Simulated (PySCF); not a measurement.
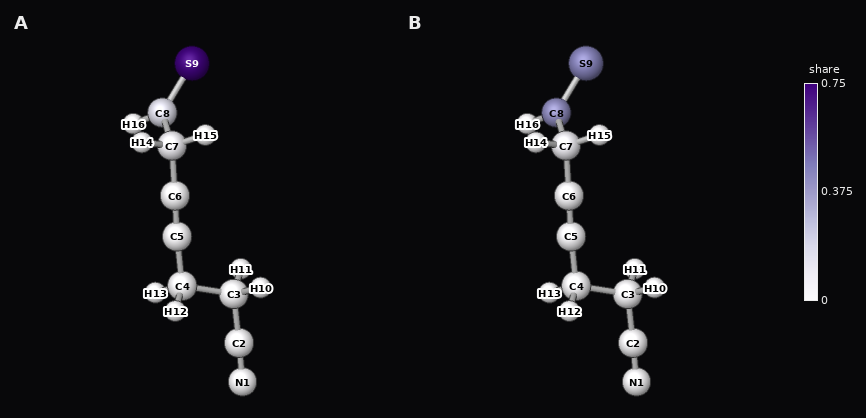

Each panel colours the atoms by their Löwdin share in one orbital (up to four of the largest shares; other atoms are shown as zero). Computed geometry: GFN2-xTB optimisation. No frequency run is at hand to confirm it as a minimum. Method: PBE0/def2-SVPD (PySCF 2.14.0).

Question: The panels show the HOMO, LUMO, in some order. Which is which?

Answer: A: HOMO, −6.87 eV; S9 0.74, C8 0.14, C7 0.04
B: LUMO, −2.61 eV; S9 0.44, C8 0.41, C7 0.05

Run time: the TDDFT PBE0/def2-SVPD run behind this (16 atoms in its input) took 79 s on one thread of Arm Neoverse N1, with a peak memory of 1.1 GiB. The host was shared, so the time is rough.
